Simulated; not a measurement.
# Amorphous Ge₂Sb₂Te₅ at 5.63 g/cm³: density of states by PBE and r²SCAN

Amorphous Ge₂Sb₂Te₅ at 5.63 g/cm³. The cell has 72 atoms. It was melted and quenched with a machine-learned potential, then relaxed with PBE. The same atoms were then run with PBE and r²SCAN, each at the Γ point alone. Each curve has its zero at its own highest filled level.

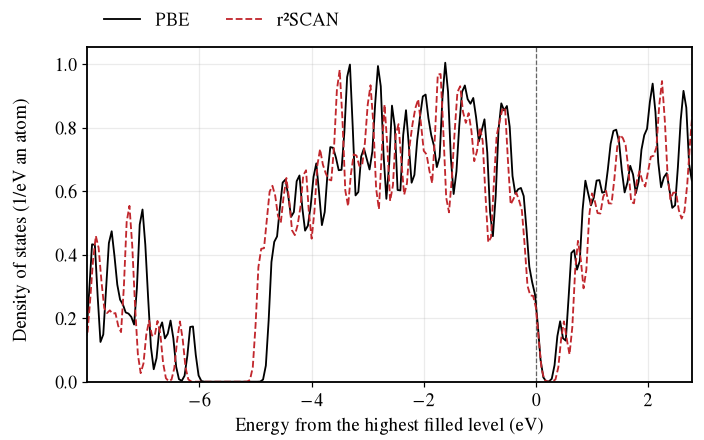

| functional | gap (eV) |
| --- | --- |
| PBE | 0.43 |
| r²SCAN | 0.50 |

From PBE to r²SCAN the gap grows by 0.07 eV, from 0.43 to 0.50 eV. Spin–orbit coupling is left out.

Values given without a source come from calculations.

Wall times of the underlying runs (SCF and DOS, Ge2Sb2Te5, 72 atoms, k-mesh 1×1×1), all on 4 threads of Intel Xeon Platinum 8488C (Sapphire Rapids), shared host:

| level | cutoff | wall time |
| --- | --- | --- |
| PBE+D3(BJ) | 420 eV | 37 s |
| r2SCAN+D3(BJ) | 500 eV | 92 s |
